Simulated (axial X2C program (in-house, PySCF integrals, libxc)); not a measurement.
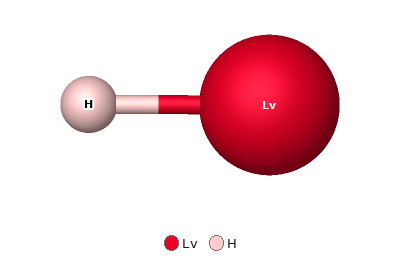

**Figure 1.** The molecule at the reference distance of 1.901 Å.

# Run report: LvH⁺, diatomic calculation in the non-relativistic limit

LvH⁺, single determinant with M_S = 1 and |Λ| = 0. Computed at this level: HF, spin-free X2C-1e, speed of light times 100, Lv dyall-v2z, H dyall-v2z (cores contracted) (axial X2C program (in-house, PySCF integrals, libxc)).

## Input file
```
{"zs": [116, 1], "q": 1, "bas": ["dyall-v2z", "dyall-v2z"], "levels": ["PBE0", "HF", "B3LYP", "LDA"], "cc": false, "r0": 2.07, "npts": 10, "nst": 2, "ntry": 6, "opt": {"cfac": 100}}
```

The line is the task of a batch: nuclear charges, charge, bases, the levels to run, a first guess of the distance and further settings. This report covers HF without spin-orbit coupling. The log is that of the reference distance 1.901 Å.

Hardware: 1 thread of Arm Neoverse N1, 16 GiB of memory available, shared host.

Launched within a batch (the task file carries these settings):
```bash
python <driver script> task.json out
```

## The program's output
```
spin-free X2C-1e  HF
basis functions 124  fitting functions 863  grid points 5069
iter        total energy     max residual
   1     -44484.245952597     5.24e-01
   2     -44484.268959331     8.00e-03
   3     -44484.269660764     3.81e-03
   4     -44484.269778415     1.16e-03
   5     -44484.269808711     4.59e-04
   6     -44484.269820692     1.55e-04
   7     -44484.269822320     4.63e-05
   8     -44484.269822402     2.04e-05
   9     -44484.269822413     1.39e-05
  10     -44484.269822422     9.09e-06
  11     -44484.269822428     3.46e-06
  12     -44484.269822428     3.71e-07
converged
one-electron -60869.02746961  Coulomb 16981.53211316  exact exchange -629.06513219  xc functional 0.00000000  nuclear repulsion 32.29066621
```

## The points of the curve

| R (Å) | E (hartree) | dipole (D; origin at the first atom, positive when the second is positive) | highest filled (eV) | lowest empty (eV) |
| --- | --- | --- | --- | --- |
| 1.654 | −44484.248884 | 0.78 | −16.12 | −6.73 |
| 1.730 | −44484.261398 | 0.71 | −16.12 | −6.73 |
| 1.787 | −44484.266756 | 0.67 | −16.11 | −6.73 |
| 1.844 | −44484.269389 | 0.63 | −16.11 | −6.73 |
| 1.901 | −44484.269822 | 0.61 | −16.11 | −6.72 |
| 1.968 | −44484.268143 | 0.58 | −16.11 | −6.72 |
| 2.034 | −44484.264658 | 0.58 | −16.12 | −6.72 |
| 2.120 | −44484.258351 | 0.59 | −16.12 | −6.70 |
| 2.224 | −44484.249332 | 0.68 | −16.13 | −6.67 |
| 2.376 | −44484.237748 | 0.84 | −16.14 | −6.61 |

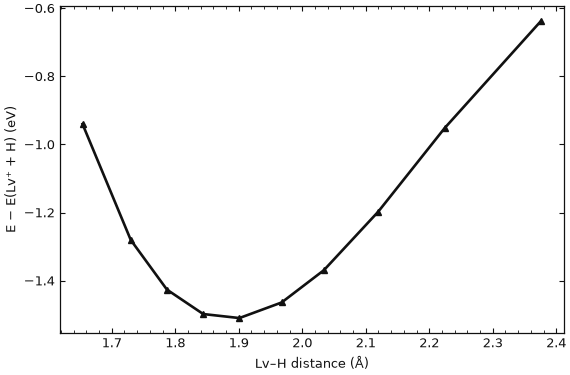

**Figure 2.** Energy at 10 bond lengths, for one set of occupations held fixed; the line joins the points. A polynomial of degree 6 through 9 points gives rₑ = 1.885 Å, ωₑ = 2052 cm⁻¹, ωₑxₑ = 25 cm⁻¹ and Bₑ = 4.724 cm⁻¹. The minimum lies 1.51 eV below Lv⁺ + H, each computed as one determinant at the same level.

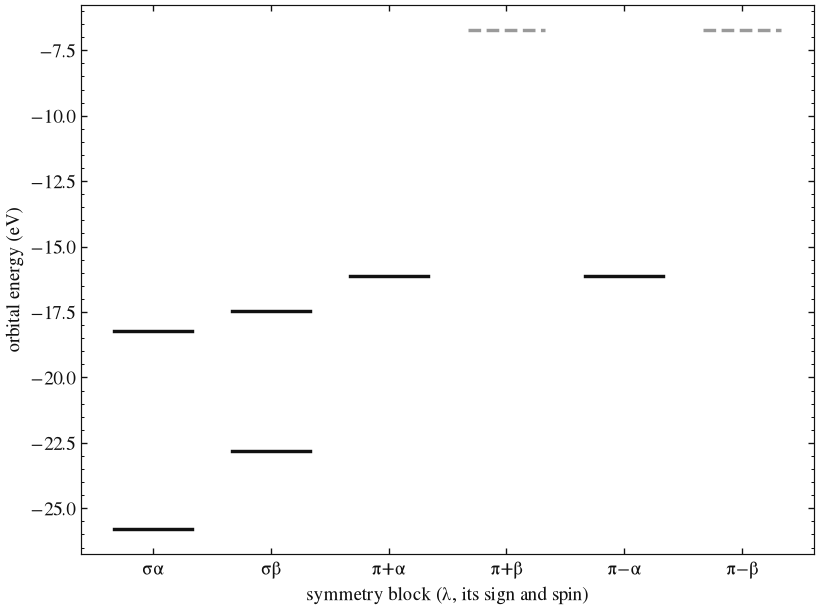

**Figure 3.** Orbital energies near the frontier at 1.90 Å, filled (solid) and empty (dashed); a label such as π−α means λ = −1 and α spin. The highest filled orbital (π+α; 99 % Lv p) lies at −16.11 eV, the lowest empty one (π+β; 99 % Lv p) at −6.72 eV.

## Results in brief

```tsv
quantity	value
outcome	converged
bond length rₑ	1.885 Å
ωₑ	2052 cm⁻¹
energy at the minimum	−44484.26989 hartree
depth below the fragments	1.51 eV
largest ⟨S²⟩ along the curve	2.36
wall time	2.8 s
peak memory	0.26 GiB
```

## Remarks

Hartree–Fock lacks correlation, so it usually binds too weakly. ⟨S²⟩ reaches 2.36 where a pure state of this multiplicity has 2.00, so the determinant is spin-contaminated. Limits: the speed of light is raised 100-fold, which removes relativity, so these aren't the values of the real molecule.
